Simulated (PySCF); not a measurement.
```xyz
15

C     3.9001    0.1183   -0.6369
C     2.8359   -0.4521   -0.6028
Si    1.2687   -1.3895   -0.4202
Si   -0.3620   -0.4253    0.8589
N    -1.6578   -1.5732    0.7717
C    -0.7949    1.3253    0.2964
C    -1.8460    1.6582   -0.4421
H     4.8177    0.6304   -0.6936
H     1.0120   -1.9306   -1.7671
H    -0.0304   -0.3668    2.2915
H    -2.0394   -1.8057   -0.1310
H    -2.4144   -1.4759    1.4290
H    -0.0774    2.1010    0.5396
H    -2.0268    2.6648   -0.7882
H    -2.5899    0.9292   -0.7272
```

Geometry: GFN2-xTB.

All numbers below come from UKS B3LYP, pcH-1 on C H N Si, non-relativistic, mean-field spin-orbit, GIAO in PySCF.

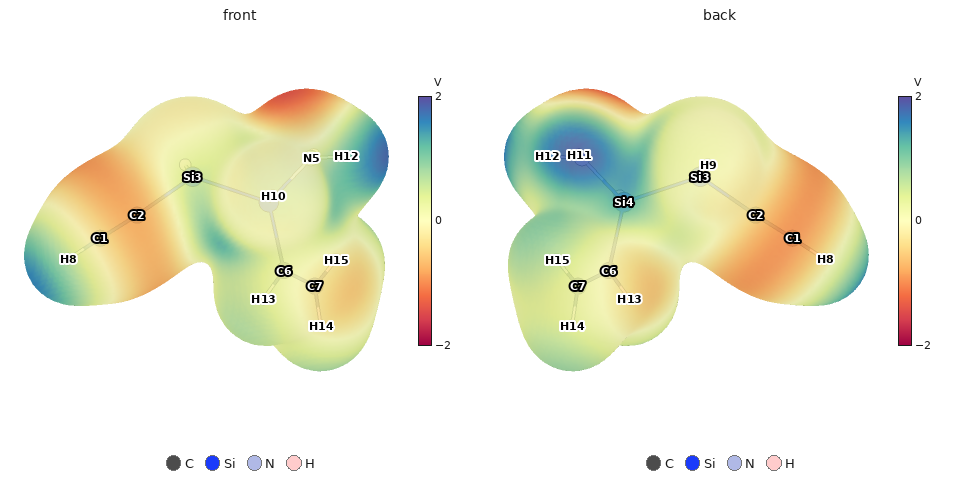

C$_{4}$H$_{8}$NSi$_{2}$ (doublet). The molecular electrostatic potential painted on the density surface at 0.002 e/bohr³, seen from the front and from behind; the colour scale runs from red (negative) to blue (positive).

**Which sites attract a positive test charge, and which a negative one?**

A positive charge is drawn to the negative regions and a negative charge to the positive ones. The most negative region (about −1.3 V) lies over N5, the most positive (about +1.8 V) over H11 and H12. N5 is a likely acceptor of a hydrogen bond.

Timing: the PySCF run behind this (15 atoms in its input) took 94 s on one thread of Arm Neoverse V2, with a peak memory of 1 GiB. The host was shared, so the time is rough.
